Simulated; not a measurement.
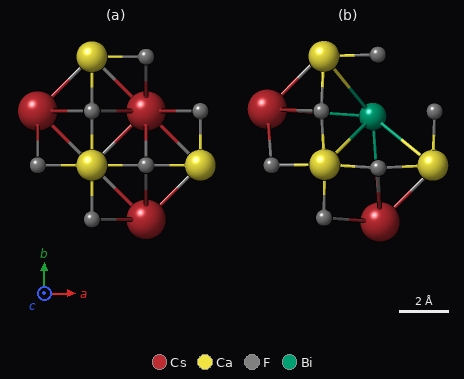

Left: perfect CsCaF3. Right: the same region with a pair of point defects, after relaxing the atoms in a supercell of 40 sites. A ball-and-stick model of the atoms within 4.6 Å of one point, in a slice 5.0 Å thick across the line of sight, seen along the c axis.

The calculation used an electronic-structure code, DFT, PBEsol, PAW, plane waves. Set-up: plane-wave cutoff 420 eV; k-point mesh 1 × 1 × 1; mesh shifted by (0.25, 0.25, 0.25); collinear spin. Fermi-Dirac smearing of 0.01 eV. The axes drawn are those of the host's conventional cell.

Which defect is it?

A caesium atom is replaced by bismuth and a fluorine atom is taken out (a vacancy), the two sites 3.2 Å apart.

The charge state of the cell is 0.

What does the relaxation do around it?

In the host the Cs atom has 12 F at 3.18 Å; the Bi atom ends with 11 F at 3.24 to 3.54 Å, 2 Ca at 3.68 Å. Around the empty F site the host had 2 Ca at 2.25 Å; after relaxation the nearest atoms are 2 Ca at 2.36 to 2.37 Å. Of the host's atoms, a fluorine atom moves furthest from its site, by 0.22 Å. The Bi atom itself moves 0.32 Å from where it was put. The cell's net moment is 3.00 μB.

Cost: the PBEsol relaxation behind this (39 atoms in its input) took 48 s of wall time on 7 threads of Arm Neoverse V2. Launch command: `dft run in.yaml --threads 7 --pin off --max-ram 13300MiB --runs-dir r --events-out ev --progress --plain`. The machine was shared, so the time is rough. The program was a development build.
